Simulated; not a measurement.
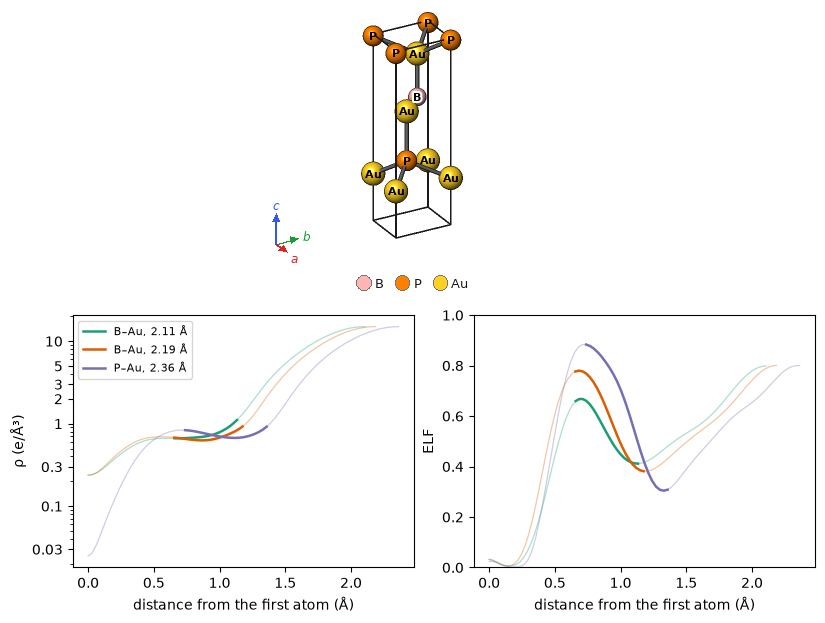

The picture shows: BP₂Au₃. Valence charge density (pseudo) and ELF along straight lines between neighbouring atoms. Thin, pale parts lie inside the atomic spheres. The structure is drawn too.

Space group P3m1; a cell that goes back to a database of computed crystals (as listed there, or changed since), not necessarily the ambient phase; started from the MnCd2Te3-156 prototype, which need not be the ambient phase.

Computed with DFT, r2SCAN+rVV10, plane waves, PAW.

The density is the valence pseudo-density of a PAW calculation; it isn't the true density close to the nuclei.

Q: Compare the contacts.

A: B–Au (2.11 Å): ρ at the midpoint is about 0.88 e/Å³; the ELF peaks at about 0.65 in the valence shell of B, 0.7 Å from its nucleus, and is about 0.40 at the midpoint.
B–Au (2.19 Å): the density is about 0.77 e/Å³ at the midpoint, with its minimum of 0.63 e/Å³ about 0.9 Å from B; the ELF peaks at about 0.80 in the valence shell of B, 0.7 Å from its nucleus, and is about 0.40 at the midpoint.
P–Au (2.36 Å): ρ at the midpoint is about 0.69 e/Å³; the ELF peaks at about 0.90 in the valence shell of P, 0.7 Å from its nucleus, and is about 0.40 at the midpoint.

Cost: the r2SCAN+rVV10 relaxation behind this (6 atoms in its input) took 4.9 min (wall time) on 2 threads of Arm Neoverse V2, with a peak memory of 0.82 GiB. Command: `dft run input.yaml --threads 2 --pin off --max-ram 2211MiB --backend cpu --events-out ev --progress --plain --runs-dir out`. The host was shared, so the time is rough. The program was a development build.
